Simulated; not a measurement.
# CaF: a trial structure relaxed

Where does CaF go from the start given, ScCl type (R-3m, No. 166)?

Method: DFT PBE, scalar-relativistic, plane waves, PAW.

3 further runs of the same task are left out: 3 set aside as unsound or not needed.

## (1) The system as given

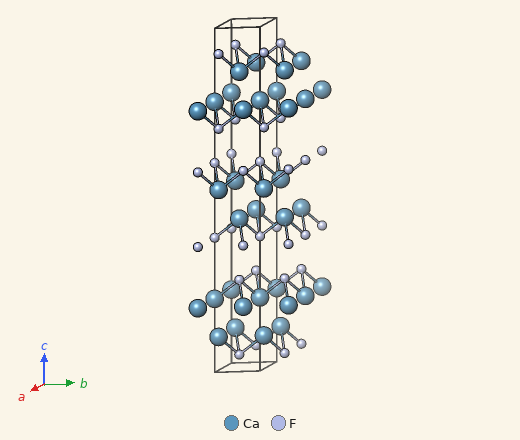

The starting structure, seen slightly off an axis (calcium blue, fluorine light blue). 2×2×1 cells are drawn. The cell drawn here is the conventional one.

Structure file:

```
CELL_PARAMETERS angstrom
1.66890 0.96354 8.55673
-1.66890 0.96354 8.55673
0.00000 -1.92708 8.55673
ATOMIC_POSITIONS crystal
Ca 0.21370 0.21370 0.21370
Ca 0.78630 0.78630 0.78630
F 0.39140 0.39140 0.39140
F 0.60860 0.60860 0.60860
```

## (2) Quick check of gap, pressure and forces

input.yaml reads:

```yaml
crystal:
  lattice:
    - [1.6689008907, 0.9635403784, 8.5567338772]
    - [-1.6689008907, 0.9635403784, 8.5567338772]
    - [0.0, -1.927080757, 8.5567338772]
  atoms:
    - { symbol: Ca, position: [0.2137, 0.2137, 0.2137] }
    - { symbol: Ca, position: [0.7863, 0.7863, 0.7863] }
    - { symbol: F, position: [0.3914, 0.3914, 0.3914] }
    - { symbol: F, position: [0.6086, 0.6086, 0.6086] }
basis:
  ecutwfc: 420
kpoints:
  mp_grid: { grid: [6, 6, 6] }
hamiltonian:
  xc: pbe
scf:
  occupations: { method: gaussian, width: 0.1 }
  lower_state_search: "off"
output:
  forces: true
  stress: true
  eigenvalues: true
```

Run with:

```sh
dft run input.yaml --threads 1 --pin off --max-ram 2560MiB --backend cpu --events-out ev --progress --plain --runs-dir out
```

Standard output, cut to the lines that bear on the results:

```text
[...]
SCF converged after 7 iterations
Free energy (F): -5252.546318 eV
[...]
E sigma→0 (E₀):  -5252.546020 eV
Entropy (-TS):   -0.000597 eV (-0.149 meV/atom)
Fermi energy:    4.769369 eV
[...]
--- Forces (eV/Å), atoms counted from 1 ---
  atom   1  Ca     0.00000000    -0.00000000     5.91352287
  atom   2  Ca    -0.00000000     0.00000000    -5.91352287
  atom   3  F      0.00000000    -0.00000000     2.75857752
  atom   4  F     -0.00000000     0.00000000    -2.75857752
[...]
--- Stress (GPa, compression-positive) ---
        7.563640       0.000000       0.000000
        0.000000       7.563640       0.000000
        0.000000       0.000000      -2.235944
  P = ⅓ Tr σ = 4.2971 GPa (42.971 kbar)
--- Band table (eV; the first three rows and the last of 32) ---
  k-point 0: bands = ["-36.3574", "-36.2242", "-17.9674", "-17.6510", "-17.1752", "-17.1752", "-17.0670", "-17.0670", "-16.7009", "-16.3806", "0.2873", "0.9980", "1.6976", "1.6976", "1.7353", "1.7353", "2.6581", "5.0006", "7.7192", "7.7192", "8.1504"]
[...]
```

Run time: 2.5 s. Hardware: 1 thread of Intel Xeon Platinum 8488C (Sapphire Rapids), shared host; peak memory 0.37 GiB.

From the probe: pressure 4.3 GPa, largest force 5.91 eV/Å, gap on this mesh 0.28 eV. Stress or forces are large, so a loose relaxation on a coarse mesh comes first.

[end of part 1 of 3]
